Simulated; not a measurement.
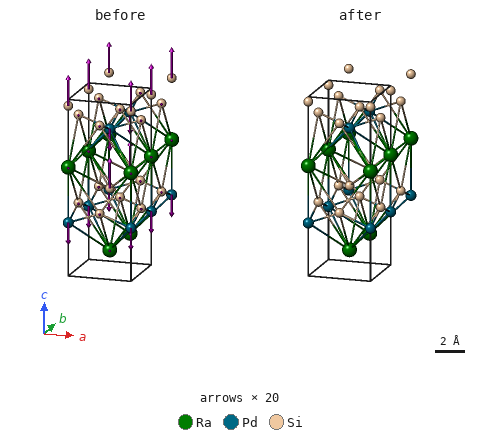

The structure of a crystal of RaSi$_{3}$Pd (built on the BaSi3Pd-type type) (coarse preliminary run) before (left) and after (right) a relaxation, at one scale. The purple arrows give the displacements (the part carried along by the change of the cell is left out), magnified 20 times.

Style: ball-and-stick. Shown: the conventional cell (2 times the calculation's cell), repeated 1 × 2 × 1 with one cell outlined, slightly off an axis. Lengths and directions refer to the drawn axes.

Case: volume 26.162 Å^3/atom.

All numbers below come from DFT PBE, scalar-relativistic, plane waves, PAW. (plane-wave cutoff 600 eV; k-point mesh 6 × 6 × 6; occupations gaussian; smearing width 0.05 eV; no spin polarisation; cell relaxed at fixed volume; force threshold 0.04 eV/Å; at most 40 steps)

### What changed between the two?

A Si atom moves most relative to the cell: 0.11 Å along +c. By element the largest moves are Si 0.11 Å, Pd 0.08 Å, Ra 0.01 Å. The drawn cell changes at constant volume: a = b 4.550 → 4.515 Å (−0.8 %), c 12.638 → 12.833 Å (+1.5 %). Some distances before and after: Pd–Ra 3.962 → 4.095 Å, Ra–Si 3.742 → 3.675 Å, Pd–Ra 3.988 → 3.947 Å, Ra–Si 3.917 → 3.947 Å. Among the angles between lasting bonds that change: Pd–Si–Pd 139.8° → 135.8°, Ra–Si–Pd 74.1° → 76.7°, Ra–Si–Ra 118.6° → 120.6°. The space group stays I4mm (No. 107). After 6 accepted moves (8 points after the start) the energy has fallen by 6.3 meV per atom. Largest force component: 0.31 eV/Å at the start, 0.0098 eV/Å at the end. The pressure goes from −4.18 to −5.23 GPa. The line search rejected the trial step at point 3 of the run. At 1 point the geometry stayed and the basis and grid were re-selected for the new cell (energy shift of less than 0.05 meV per atom at most each time).

The PBE fixed-volume relaxation behind this (5 atoms in its input) took 48 s of wall time on 8 threads of Arm Neoverse N1, with a peak memory of 0.99 GiB. Command: `dft run input.yaml --threads 8 --pin off --max-ram 12288MiB --backend cpu --events-out ev --progress --plain --runs-dir out`. The host was shared, and the program was a development build.
